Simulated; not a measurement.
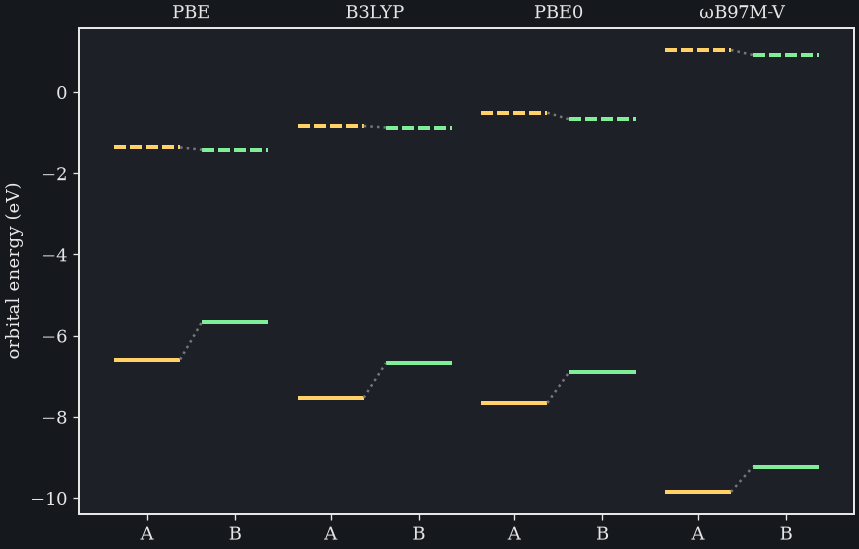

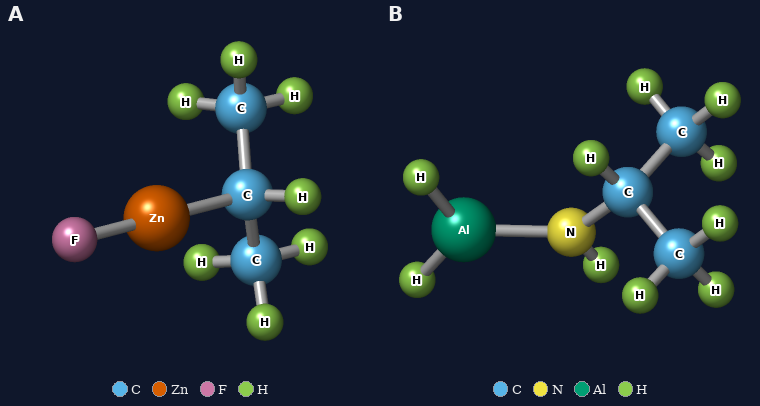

One change: A, C₃H₇FZn (SMILES C[CH](C)[Zn][F]), becomes B, C₃H₁₀AlN (SMILES CC(C)[NH][AlH2]). ZnF (bound through Zn) on C is replaced by AlNH₃ (bound through N). HOMO (solid) and LUMO (dashed) computed in def2-TZVPP at PBE0-D4/def2-TZVP geometries, both minima by their frequencies, gas phase. Empty levels above zero depend strongly on the basis.

> What does the change do to HOMO and LUMO?

PBE: the HOMO rises by 0.93 eV, the LUMO falls by 0.05 eV, and the separation goes from 5.22 to 4.24 eV. B3LYP: the HOMO rises by 0.85 eV, the LUMO falls by 0.04 eV, and the separation goes from 6.69 to 5.80 eV. PBE0: the HOMO rises by 0.76 eV, the LUMO falls by 0.16 eV, and the separation goes from 7.15 to 6.23 eV. ωB97M-V: the HOMO rises by 0.62 eV, the LUMO falls by 0.12 eV, and the separation goes from 10.88 to 10.14 eV.

> Do the functionals agree on the effect?

They agree on the direction for both levels; the HOMO shift lies between 0.62 and 0.93 eV and the LUMO shift between −0.16 and −0.04 eV, while the separations themselves differ by up to 5.9 eV between functionals.

Note: one conformer of each flexible molecule.
